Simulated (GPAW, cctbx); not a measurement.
# Spherical atoms fitted to a bonded crystal: MnO

MnO (space group Fm3̄m, No. 225), a = 4.450 Å. X-ray intensities were simulated from a density by PBE in GPAW (a 550 eV cutoff and 7 × 7 × 7 k-points), with known thermal motion and noise (60,000 counts for the strongest reflection, and 0.5 % on top), and then refined in cctbx with spherical atoms, as is usual. The goodness of fit tells how far the misfit exceeds the noise, for three ranges of the data; d is the spacing of the reflecting planes.

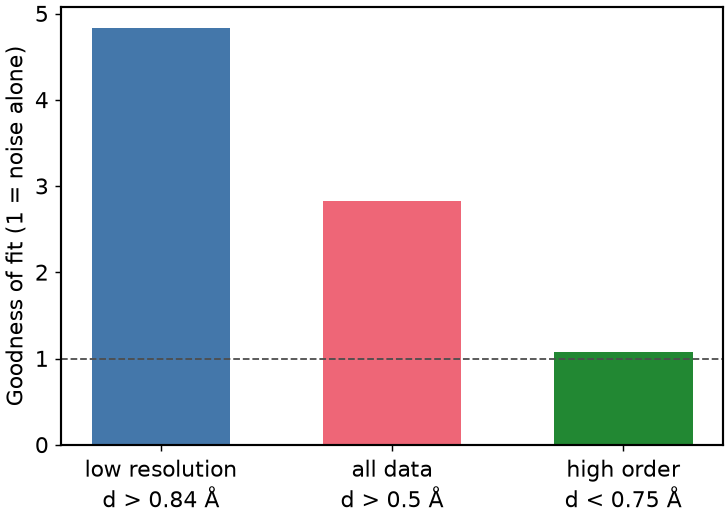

With the low-resolution data alone the goodness of fit is 4.8, with the high-order data 1.1. Electrons moved by bonding scatter mostly to low angles, and spherical atoms can't follow them there. In all three fits the displacement parameters stay within 5 % or three standard uncertainties of the true ones.

What the underlying runs cost (MnO), on shared hosts:

| program | run | level | atoms | k-mesh | cutoff | hardware | runs | wall time |
| --- | --- | --- | --- | --- | --- | --- | --- | --- |
| GPAW | SCF and density | PBE, spin-polarised | 2 | 7×7×7 | 550 eV | 4 MPI ranks of Arm Neoverse N1 | 1 | 21 s |
| cctbx | simulated reflections | – | – | – | – | 1 thread of Arm Neoverse N1 | 1 | 0.54 s |
| cctbx | refinement | – | – | – | – | 1 thread of Arm Neoverse N1 | 3 | 0.76 to 0.83 s each |

Each time is that of one step. Some steps read the files of earlier runs, which need not all be listed here.
